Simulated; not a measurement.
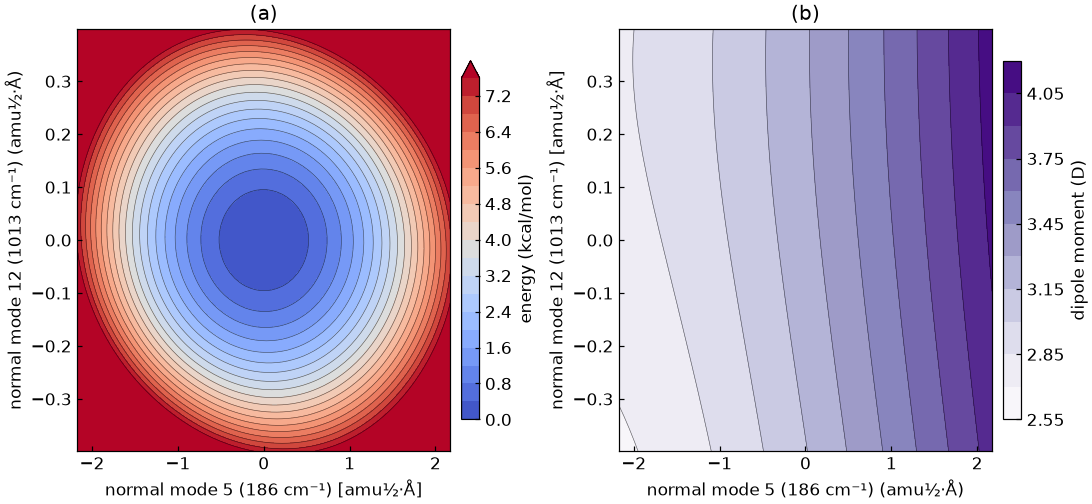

CH3F2GaSe, SMILES C[Se][Ga]([F])[F]. Coordinates scanned: (1) normal mode 5 (186 cm⁻¹); (2) normal mode 12 (1013 cm⁻¹). Nothing is relaxed (straight displacements along the two mass-weighted modes). The grid has 9 × 9 points. Points are written as (first, second). Energies: kcal/mol, counted from the lowest grid point. Method: RHF/def2-SVP.

Panel (a) is the energy and panel (b) the computed dipole moment on the same grid.

Drawn: filled contours, one colour for all values above the top of the scale. Between grid points the surface is interpolated.

How does the dipole moment vary over the map, and what is it at the lowest grid point?

Leaving out the highest fifth of the energies, it runs from 2.76 D at (−2.17 amu½·Å, −0.100 amu½·Å) to 4.09 D at (2.17 amu½·Å, 0.100 amu½·Å). At the lowest grid point, (0.00 amu½·Å, 0.000 amu½·Å), it is 3.25 D.

Time and hardware: the run behind this (8 atoms in its input) needed 9.6 min of wall time on one thread of Arm Neoverse V2. The host was shared, so the time is rough. The program was a development build.
